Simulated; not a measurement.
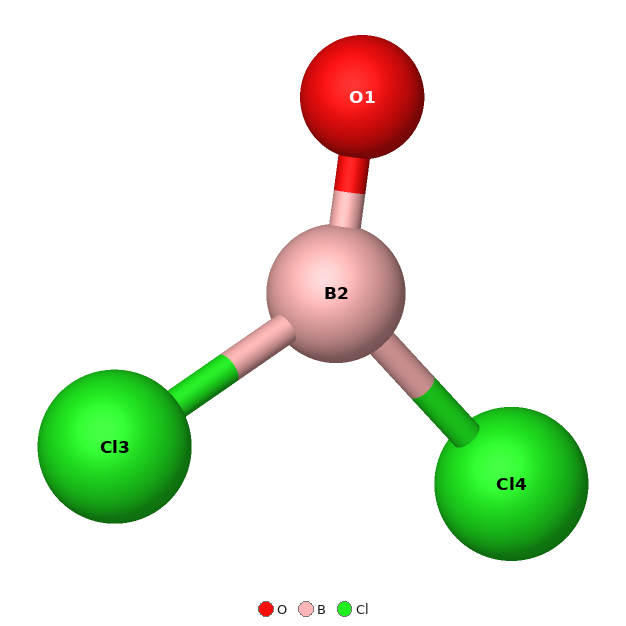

The atoms are numbered. The species has charge −1 and is a spin singlet. The computed structure is the end point of a PBE0-D4/def2-TZVPD optimisation. No frequency run is at hand to confirm it as a minimum.

> Describe the coordination of atom 2.

B2 has 3 neighbours (O1 at 1.25, Cl3 at 1.87, Cl4 at 1.87 Å); the arrangement is trigonal planar.

The PBE0-D4/def2-TZVPD run behind this (4 atoms in its input) needed 18 s of wall time on 2 threads of Arm Neoverse V2. The host was shared with other jobs. The program was a development build.
